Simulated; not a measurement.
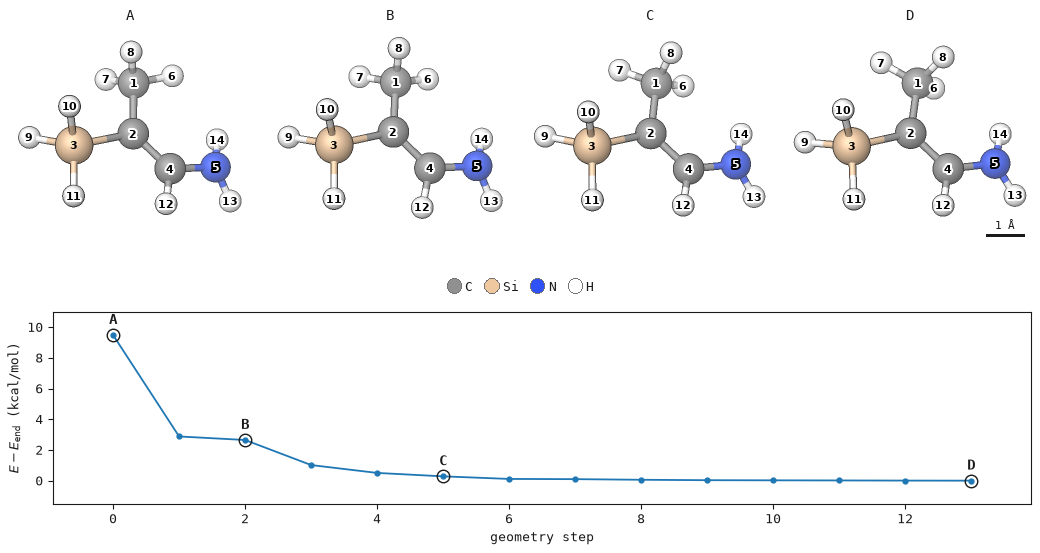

Frames of a relaxation of C3H9NSi (coarse preliminary run), marked on the history of the run. A ball-and-stick model, seen at a tilt.

The start comes from a force field.

Method: RKS PBE-D4/def2-SVP. Settings: force threshold 0.03 eV/Å; at most 200 steps.

What happens along the run?

After 13 geometry steps the energy has fallen by 9.48 kcal/mol. Largest force component: 2.9 eV/Å at the start, 0.0093 eV/Å at the end. The forces were under the threshold at step 9 (counted from 0), but the run went on from there. H8 moves most after the best rigid fit: 0.90 Å. By element the largest moves are H 0.90 Å, C 0.14 Å, N 0.12 Å, Si 0.07 Å. Among the contacts that change: C1–H6 1.173 → 1.115 Å, C4–H12 1.049 → 1.104 Å, Si3–H11 1.465 → 1.508 Å, N5–H14 1.063 → 1.021 Å. Among the angles between lasting bonds that change: C1–C2–C4 129.0° → 120.5°, C1–C2–Si3 112.0° → 120.4°, H7–C1–H8 111.9° → 106.6°. Among other motions, groups turn about C1–C2 by about 45°. From step 0 to 2: H6 moves most (0.30 Å), energy −6.83 kcal/mol. From step 2 to 5: H8 moves most (0.34 Å), energy −2.37 kcal/mol. From step 5 to 13: H atoms move most (0.34 Å), energy −0.28 kcal/mol.

Timing: the run behind this (14 atoms in its input) took 16 s (wall time) on 4 threads of Arm Neoverse V2. Command: `dft run in.yaml --threads 4 --pin off --events-out ev --progress --plain --max-ram 10444MiB`. The host was shared, so the time is rough. The program was a development build.
